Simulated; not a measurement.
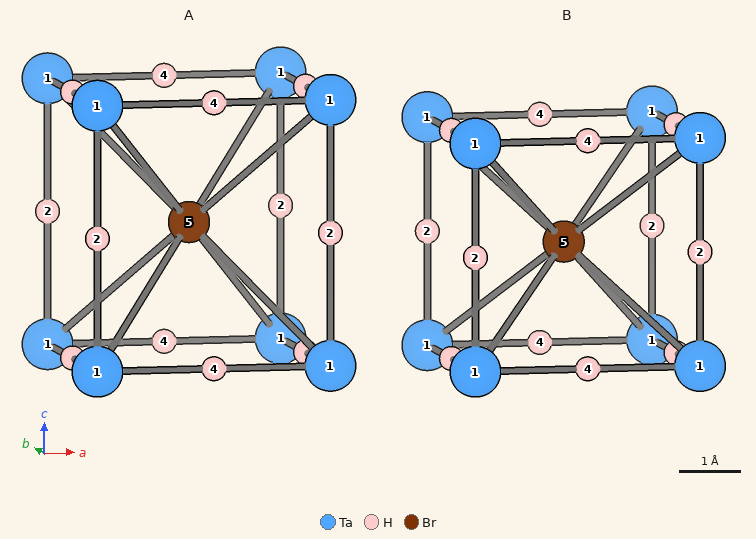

Two geometries of crystalline TaH3Br (a generated structure, set up in P4/mmm) (coarse preliminary run), drawn at one scale. One is the start of a relaxation, the other its converged end. The picture is a ball-and-stick view of the cell of the calculation, seen slightly off an axis.

The calculation used DFT PBE, scalar-relativistic, plane waves, PAW. Set-up: plane-wave cutoff 420 eV; k-point mesh 4 × 4 × 4; occupations gaussian; smearing width 0.1 eV; collinear spin; cell and atoms relaxed; force threshold 0.04 eV/Å; at most 70 steps.

### Which of the two is the end point?

Structure B is the relaxed one. The atoms keep their places relative to the cell (all moves are under 0.005 Å). The volume changes by −20.3 %, with a = b 3.951 → 3.809 Å (−3.6 %), c 4.440 → 3.809 Å (−14.2 %). Among the contacts that change: H–Ta 2.220 → 1.904 Å, Br–Ta 3.568 → 3.298 Å, H–Ta 1.975 → 1.904 Å. The space group (tolerance 0.01 Å) goes from P4/mmm (No. 123) to Pm-3m (No. 221). After 4 accepted moves (5 points after the start) the energy has fallen by 0.827 eV per cell of the calculation. All forces vanish by symmetry, so only the cell relaxes. The pressure goes from −11.35 to −0.07 GPa. The SCF was repeated once at an unchanged geometry on a basis and grid sized afresh for the cell, which shifted the energy by 5.8 meV per cell of the calculation at most. Cost: 63 s on 1 thread of Intel(R) Xeon(R) Processor @ 2.50GHz (Skylake/Cascade Lake), with other jobs on the host, peak memory 0.36 GiB.

Limits of the set-up: the k-point mesh may be coarse for a cell with partly filled bands.
